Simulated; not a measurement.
# Run report: C₂H₅NOSi, nudged elastic band (part 2 of 2)

Continued. System: C₂H₅NOSi, SMILES O=CN=C[SiH3]. Method: RKS r2SCAN-D4/def2-SVP. It belongs to a series of runs on one base structure; here: band between the two ends.

Geometry of the input (Å):
```
O  -1.4031  0.6495  1.2508
C  -0.8415  1.4892  0.5820
N  -0.4229  1.2868  -0.7358
C  0.1450  0.1838  -1.0576
Si 0.6273  -1.2707  0.1010
H  -0.6666  2.5311  0.9378
H  0.3445  0.0519  -2.1385
H  1.7848  -1.9476  -0.5575
H  -0.5080  -2.2330  0.1683
H  1.0235  -0.7922  1.4527
```

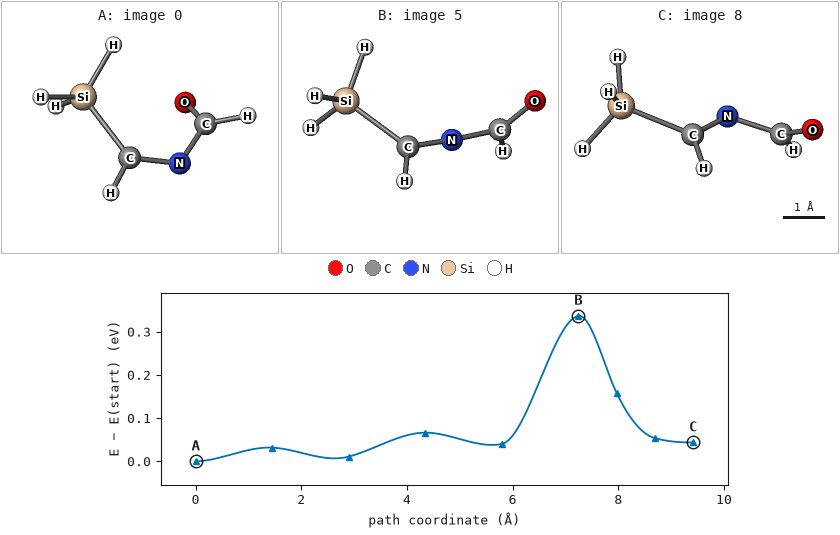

Images of the last band (counted from 0; ball-and-stick, seen at a tilt) above the energy along the path; the line is a cubic interpolation that uses the forces. The highest image is number 5, 0.337 eV above the start and 0.293 eV above the end (the climbing image); the end lies 0.044 eV above the start. The path is 9.41 Å long. The band converged in 33 iterations.

```
Total energy: -13557.84556599 eV, -498.2416347122 hartree
Atom 0 at    -0.160361     2.781853     1.192905 Å, force     0.004847     0.005302     0.009606 eV/Å
Atom 1 at    -0.836578     1.955848     0.605225 Å, force    -0.018482    -0.020202     0.004154 eV/Å
Atom 2 at    -0.354330     0.953269    -0.134735 Å, force     0.034933     0.050796    -0.029817 eV/Å
Atom 3 at     0.192752     0.041072    -0.797168 Å, force    -0.006692    -0.015349     0.024987 eV/Å
Atom 4 at     0.626015    -1.663276    -0.034687 Å, force     0.000108    -0.001633     0.000015 eV/Å
Atom 5 at    -1.956953     1.939990     0.615695 Å, force     0.001714    -0.006709    -0.000515 eV/Å
Atom 6 at     0.415302     0.222255    -1.875352 Å, force    -0.015745    -0.010297    -0.006647 eV/Å
Atom 7 at     1.867258    -2.187047    -0.675173 Å, force     0.002723     0.002529     0.002599 eV/Å
Atom 8 at    -0.503837    -2.594793    -0.328185 Å, force     0.001519    -0.002602    -0.004933 eV/Å
Atom 9 at     0.793734    -1.500471     1.434572 Å, force    -0.004926    -0.001837     0.000550 eV/Å
Dipole moment:    -0.112133    -0.731396    -0.468342 e Å
this run last wrote the band of iteration 33 to [file]
```

### The last band as extended XYZ (Å, eV, eV/Å)
```
10
Properties=species:S:1:pos:R:3:forces:R:3 image=0 energy=-13558.18270
O    -1.4031    0.6495    1.2508   -0.0119  -0.0106   0.0125
C    -0.8415    1.4892    0.5820    0.0113  -0.0090  -0.0132
N    -0.4229    1.2868   -0.7358    0.0104  -0.0042   0.0046
C     0.1450    0.1838   -1.0576   -0.0072   0.0063   0.0027
Si    0.6273   -1.2707    0.1010    0.0008   0.0101  -0.0020
H    -0.6666    2.5311    0.9378   -0.0001   0.0108  -0.0055
H     0.3445    0.0519   -2.1385   -0.0019  -0.0004   0.0038
H     1.7848   -1.9476   -0.5575    0.0022  -0.0006  -0.0016
H    -0.5080   -2.2330    0.1683   -0.0037  -0.0021  -0.0014
H     1.0235   -0.7922    1.4527    0.0000  -0.0003   0.0002
10
Properties=species:S:1:pos:R:3:forces:R:3 image=1 energy=-13558.15072
O    -0.8393    0.5784    1.3709    0.0023   0.0012   0.0005
C    -0.9161    1.4366    0.5174   -0.0011   0.0001   0.0009
N    -0.3124    1.3688   -0.7638    0.0009   0.0002  -0.0002
C     0.3229    0.2738   -1.0104    0.0005  -0.0001   0.0004
Si    0.5518   -1.2599    0.1311   -0.0003   0.0002   0.0000
H    -1.4832    2.3779    0.6829   -0.0029  -0.0017  -0.0015
H     0.7951    0.2328   -2.0093    0.0015   0.0008   0.0005
H     1.3477   -2.2102   -0.7126   -0.0016  -0.0010  -0.0008
H    -0.7454   -1.9151    0.4587   -0.0005   0.0012   0.0008
H     1.3620   -0.9344    1.3381    0.0011  -0.0010  -0.0007
10
Properties=species:S:1:pos:R:3:forces:R:3 image=2 energy=-13558.17162
O    -0.5262    1.2760    1.6289   -0.0165  -0.0254  -0.0047
C    -0.9902    1.4290    0.5207   -0.0078  -0.0189  -0.0083
N    -0.2478    1.3395   -0.6528   -0.0021   0.0071  -0.0052
C     0.4664    0.3166   -0.9318    0.0056  -0.0023   0.0079
Si    0.5568   -1.3231    0.0630    0.0003   0.0081   0.0015
H    -2.0473    1.7390    0.3362    0.0059   0.0200  -0.0015
H     1.1018    0.4090   -1.8334    0.0070   0.0025   0.0013
H     1.0178   -2.3772   -0.8874   -0.0143  -0.0027  -0.0044
H    -0.7944   -1.6610    0.5911    0.0004   0.0102   0.0192
H     1.5461   -1.1992    1.1687    0.0216   0.0013  -0.0057
10
Properties=species:S:1:pos:R:3:forces:R:3 image=3 energy=-13558.11608
O    -0.1869    1.8418    1.6128   -0.0018   0.0026   0.0055
C    -0.8186    1.5616    0.6204    0.0025  -0.0045  -0.0156
N    -0.2630    1.2822   -0.6158   -0.0063   0.0014   0.0005
C     0.3299    0.2198   -0.9931    0.0003  -0.0023   0.0057
Si    0.5265   -1.3932    0.0263    0.0014  -0.0013  -0.0034
H    -1.9376    1.6096    0.5657    0.0027   0.0017   0.0059
H     0.7522    0.2440   -2.0168    0.0017   0.0022  -0.0012
H     1.5438   -2.2476   -0.6485   -0.0007  -0.0006  -0.0002
H    -0.7942   -2.0921    0.0300   -0.0010   0.0010  -0.0004
H     0.9308   -1.0774    1.4221    0.0011  -0.0003   0.0031
10
Properties=species:S:1:pos:R:3:forces:R:3 image=4 energy=-13558.14242
O     0.1444    2.0326    1.4840    0.0126  -0.0322   0.0088
C    -0.6629    1.6784    0.6556    0.0038  -0.0131   0.0003
N    -0.3442    1.2457   -0.6165   -0.0017   0.0142  -0.0266
C     0.1408    0.1351   -1.0039   -0.0039   0.0029  -0.0024
Si    0.4851   -1.4385    0.0267   -0.0019   0.0110   0.0013
H    -1.7713    1.7833    0.7876    0.0066  -0.0089   0.0094
H     0.3804    0.0712   -2.0845   -0.0064  -0.0093  -0.0105
H     1.8974   -1.8488   -0.2227    0.0010   0.0151   0.0163
H    -0.4178   -2.5081   -0.4959    0.0043   0.0039   0.0010
H     0.2312   -1.2022    1.4727   -0.0144   0.0163   0.0024
10
Properties=species:S:1:pos:R:3:forces:R:3 image=5 energy=-13557.84556
O    -0.1604    2.7819    1.1929    0.0048   0.0053   0.0096
C    -0.8366    1.9558    0.6052   -0.0185  -0.0202   0.0042
N    -0.3543    0.9533   -0.1347    0.0349   0.0508  -0.0298
C     0.1928    0.0411   -0.7972   -0.0067  -0.0153   0.0250
Si    0.6260   -1.6633   -0.0347    0.0001  -0.0016   0.0000
H    -1.9570    1.9400    0.6157    0.0017  -0.0067  -0.0005
H     0.4153    0.2223   -1.8754   -0.0157  -0.0103  -0.0066
H     1.8673   -2.1870   -0.6752    0.0027   0.0025   0.0026
H    -0.5038   -2.5948   -0.3282    0.0015  -0.0026  -0.0049
H     0.7937   -1.5005    1.4346   -0.0049  -0.0018   0.0006
10
Properties=species:S:1:pos:R:3:forces:R:3 image=6 energy=-13558.02365
O    -0.1678    2.9728    0.7103   -0.0158   0.0678  -0.1119
C    -0.8590    2.0100    0.4611    0.0153  -0.0325  -0.0454
N    -0.3789    0.7476    0.2521   -0.0061  -0.0504   0.1655
C     0.1101   -0.0018   -0.6446    0.0035   0.0006   0.0543
Si    0.6965   -1.7066   -0.0273    0.0075  -0.0303  -0.0107
H    -1.9777    2.0067    0.5358   -0.0136   0.0421  -0.0543
H     0.1798    0.3180   -1.7105   -0.0193   0.0879   0.0837
H     1.8701   -2.1917   -0.8094    0.0034  -0.0063  -0.0376
H    -0.4297   -2.6758   -0.1738    0.0051  -0.0191  -0.0284
H     1.0395   -1.5304    1.4094    0.0200  -0.0599  -0.0152
10
Properties=species:S:1:pos:R:3:forces:R:3 image=7 energy=-13558.12876
O    -0.2277    2.9885    0.0924   -0.0016  -0.0006  -0.0290
C    -0.9042    2.0205    0.3441    0.0003   0.0025   0.0060
N    -0.4098    0.7320    0.4973   -0.0010   0.0007   0.0088
C     0.0504   -0.0129   -0.4307   -0.0010  -0.0008   0.0190
Si    0.7645   -1.7166    0.0195    0.0014  -0.0021  -0.0020
H    -1.9959    2.0751    0.5899   -0.0011   0.0046  -0.0035
H     0.0112    0.3262   -1.4909   -0.0008   0.0063   0.0132
H     1.8692   -2.0627   -0.9222    0.0007   0.0077  -0.0043
H    -0.3227   -2.7310   -0.1216    0.0017  -0.0025  -0.0100
H     1.2481   -1.6704    1.4253    0.0013  -0.0159   0.0017
10
Properties=species:S:1:pos:R:3:forces:R:3 image=8 energy=-13558.13886
O    -0.3538    2.8834   -0.3829   -0.0016  -0.0044   0.0036
C    -0.8840    2.0366    0.2950   -0.0010  -0.0015   0.0035
N    -0.3353    0.7823    0.5644   -0.0002   0.0147   0.0022
C    -0.0545   -0.0586   -0.3562   -0.0020  -0.0062  -0.0080
Si    0.8099   -1.6994    0.0481    0.0036  -0.0048   0.0017
H    -1.8371    2.2032    0.8572    0.0037  -0.0010  -0.0053
H    -0.3276    0.1700   -1.4122   -0.0010   0.0002   0.0041
H     1.9848   -1.8531   -0.8607   -0.0019   0.0003   0.0016
H    -0.1467   -2.8142   -0.2249    0.0014   0.0025  -0.0010
H     1.2274   -1.7016    1.4754   -0.0011   0.0002  -0.0024
```

### Key numbers

```json
{"quantity": "outcome", "value": "converged"}
{"quantity": "highest image above the start", "value": "0.337 eV"}
{"quantity": "highest image above the end", "value": "0.293 eV"}
{"quantity": "wall time", "value": "11 min (CPU time 22 min)"}
{"quantity": "peak memory", "value": "0.16 GiB"}
```

Whether the highest image is a saddle point, and of what order, was not checked.

Hardware used: 2 threads of Arm Neoverse V1. The host was shared, and the program was a development build.
